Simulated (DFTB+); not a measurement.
Geometry relaxation, with input and output: C₃H₈B

System: C₃H₈B, multiplicity 2, SMILES [CH2]B(C)C.
Method: GFN2-xTB, R-SCC, dispersion built in (DFTB+ 25.1).

The geometry comes from this level: GFN2-xTB.

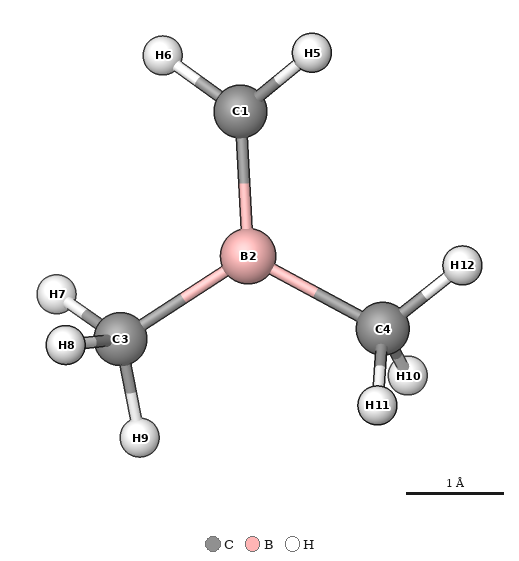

The structure as given in the input (ball-and-stick view, seen on its broad side; atoms are numbered from 1 in the order of the input).

**Results in brief**

```tsv
quantity	value
outcome	converged
Mermin free energy	−11.640503 hartree
basis functions	24
largest force	0.021 eV/Å
dipole moment	0.30 D
hardware	1 thread of AMD EPYC (Zen 3), 64 GiB of memory available, shared host
peak memory	0.071 GiB
```

Settings chosen away from the usual ones: gtol. These settings are looser than, or depart from, a standard set-up, so the numbers are not reference values for this system. Further notes kept with the run: no spin polarisation.

**The input (dftb_in.hsd)**
```
Geometry = GenFormat {
  12 C
  C B H
     1  1     -0.709310      1.482370     -0.295160
     2  2     -0.070500      0.145860     -0.038870
     3  1     -0.219500     -0.549890      1.382980
     4  1      0.763040     -0.591570     -1.171920
     5  3     -0.360830      2.175050     -1.046510
     6  3     -1.559480      1.854020      0.256790
     7  3     -1.233010     -0.447250      1.766180
     8  3      0.431090     -0.075000      2.116700
     9  3      0.036380     -1.606460      1.369410
    10  3      0.266370     -1.508180     -1.486890
    11  3      1.737890     -0.893630     -0.792030
    12  3      0.917870      0.014680     -2.060670
}

Driver = GeometryOptimisation {
  Optimiser = Rational {}
  MaxSteps = 200
  Convergence {
    GradElem = 0.003
  }
  AppendGeometries = Yes
}

Hamiltonian = xTB {
  Method = "GFN2-xTB"
  SCCTolerance = 1e-08
  Filling = Fermi {
    Temperature [K] = 300
  }
  SpinPolarisation = Colinear {
    UnpairedElectrons = 1
  }
  SpinConstants {
    ShellResolvedSpin = No
    C = 0.0
    B = 0.0
    H = 0.0
  }
}

Analysis {
  PrintForces = Yes
}

Options {
  WriteResultsTag = Yes
}

InputVersion = 25.1
```

Run as:
```bash
dftb+ > output.log
```

**Log**
```
|  DFTB+ development version (commit: a23bfb2)

Reading input file 'dftb_in.hsd'
Parser version: 14

--------------------------------------------------------------------------------

Processed input in HSD format written to 'dftb_pin.hsd'

Starting initialization...
--------------------------------------------------------------------------------
OpenMP threads:              1
Chosen random seed:          870156484
Current stacksize:           unlimited
Mode:                        Geometry optimisation relaxation
Self consistent charges:     Yes
SCC-tolerance:                 0.100000E-07
Max. scc iterations:                    100
Shell resolved Hubbard:      Yes
Spin polarisation:           Yes
Nr. of up electrons:            12.000000
Nr. of down electrons:          11.000000
Periodic boundaries:         No
Electronic solver:           Relatively robust
Mixer:                       Broyden mixer
Mixing parameter:                  0.200000
Nr. of chrg. vec. in memory:            100
Max. SCC-cycles:                        100
Max. nr. of geometry steps:             200
tblite library version:      0.3.0
-> parametrization:          GFN2-xTB
-> repulsion:                Yes
-> dispersion:               Yes
-> halogen bonding:          No
-> electrostatics:           Yes
   -> isotropic:             Yes
   -> anisotropic:           Yes
   -> third-order:           Yes
Electronic temperature:              0.950045E-03 H      0.258520E-01 eV
Initial charges:             Set automatically (system chrg:   0.000E+00)
Included shells:             C:  s, p
                             B:  s, p
                             H:  s
Spin coupling constants:     C   1(s)-1(s):   0.000000E+00
                             C   1(s)-2(p):   0.000000E+00
                             C   2(p)-1(s):   0.000000E+00
                             C   2(p)-2(p):   0.000000E+00
                             B   1(s)-1(s):   0.000000E+00
                             B   1(s)-2(p):   0.000000E+00
                             B   2(p)-1(s):   0.000000E+00
                             B   2(p)-2(p):   0.000000E+00
                             H   1(s)-1(s):   0.000000E+00
Extra options:
                             Mulliken analysis
                             Force calculation
Force type                   original

--------------------------------------------------------------------------------

***  Geometry step: 0

 iSCC Total electronic   Diff electronic      SCC error
    1   -0.11759980E+02    0.00000000E+00    0.70493658E+00
    2   -0.10988748E+02   -0.11759980E+02    0.91234903E+00
    3   -0.11794894E+02    0.77123255E+00    0.14180951E+00
    4   -0.11812513E+02   -0.80614611E+00    0.82548326E-01
    5   -0.11815885E+02   -0.17619451E-01    0.52235631E-01
    6   -0.11816962E+02   -0.33714322E-02    0.25308124E-01
    7   -0.11817366E+02   -0.10776971E-02    0.63634994E-02
    8   -0.11817355E+02   -0.40378705E-03    0.29243383E-02
    9   -0.11817387E+02    0.11164290E-04    0.78247775E-03
   10   -0.11817397E+02   -0.32261583E-04    0.20238772E-03
   11   -0.11817393E+02   -0.97930031E-05    0.48551265E-04
   12   -0.11817393E+02    0.41305828E-05    0.11708948E-04
   13   -0.11817393E+02   -0.51358298E-06    0.44427831E-05
   14   -0.11817393E+02    0.55853262E-07    0.24895889E-05
   15   -0.11817393E+02   -0.92839922E-08    0.50997097E-06
   16   -0.11817393E+02   -0.11975755E-07    0.13499199E-06
   17   -0.11817393E+02    0.27357494E-08    0.33606588E-07
   18   -0.11817393E+02    0.21533531E-09    0.29291739E-08

Total Energy:                      -11.6405031633 H         -316.7542 eV
Extrapolated to 0K:                -11.6405031633 H         -316.7542 eV
Total Mermin free energy:          -11.6405031633 H         -316.7542 eV
Force related energy:              -11.6405031633 H         -316.7542 eV

total energy  -1.1640503E+01 H       energy change -1.1640503E+01 H
gradient norm  6.2769823E-04 H/a0    max. gradient  2.7887377E-04 H/a0
step length    0.0000000E+00 a0      max. step      0.0000000E+00 a0

Geometry converged

--------------------------------------------------------------------------------
--------------------------------------------------------------------------------
SCC                                    +       0.02 ( 84.3%)       0.04 ( 92.5%)
--------------------------------------------------------------------------------
Missing                                +       0.00 ( 15.7%)       0.00 (  7.5%)
Total                                  =       0.02 (100.0%)       0.04 (100.0%)
--------------------------------------------------------------------------------
```

Timing: the DFTB+ run behind this (12 atoms in its input) took 0.08 s of wall time on one thread of AMD EPYC 7R43 (Zen 3). The machine was shared with other jobs.
